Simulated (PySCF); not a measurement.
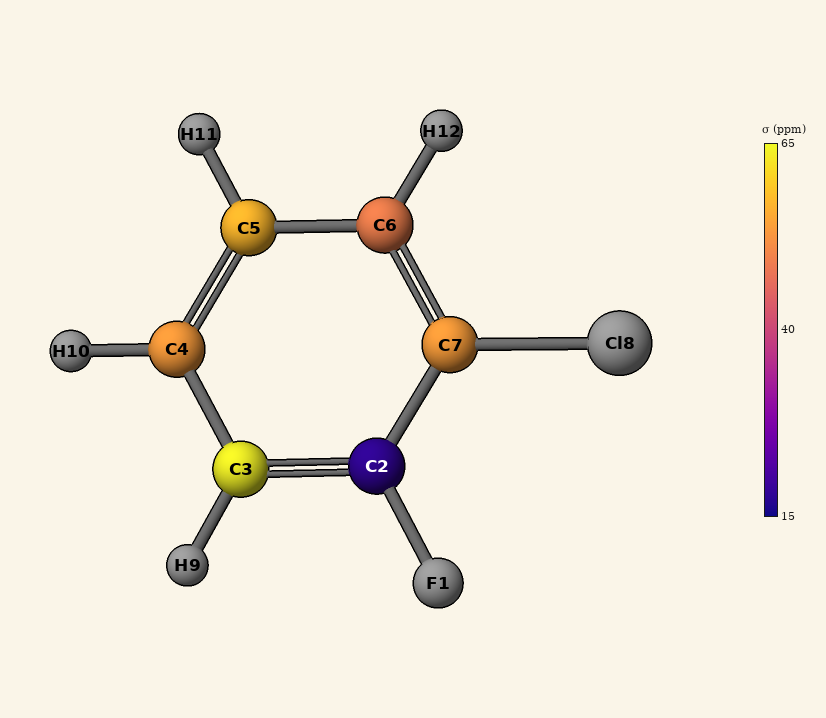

Atoms are coloured by their isotropic NMR shieldings (C only, the others grey). The geometry was computed by an optimisation with GFN2-xTB. No frequency run is at hand to confirm it as a minimum. Level of theory: GIAO PBE0/pcSseg-1 NMR shielding, non-relativistic, gas phase (PySCF 2.14.0).

List the isotropic NMR shieldings of the C atoms.

| atom | σ (ppm) |
| --- | --- |
| C2 | 18.2 |
| C3 | 64.1 |
| C4 | 53.5 |
| C5 | 57.3 |
| C6 | 49.5 |
| C7 | 53.7 |

Time and hardware: the PBE0/pcSseg-1 NMR shielding run behind this (12 atoms in its input) needed 21 s on one thread of Intel Xeon at 2.3 GHz, with a peak memory of 0.98 GiB. The host was shared, so the time is rough.
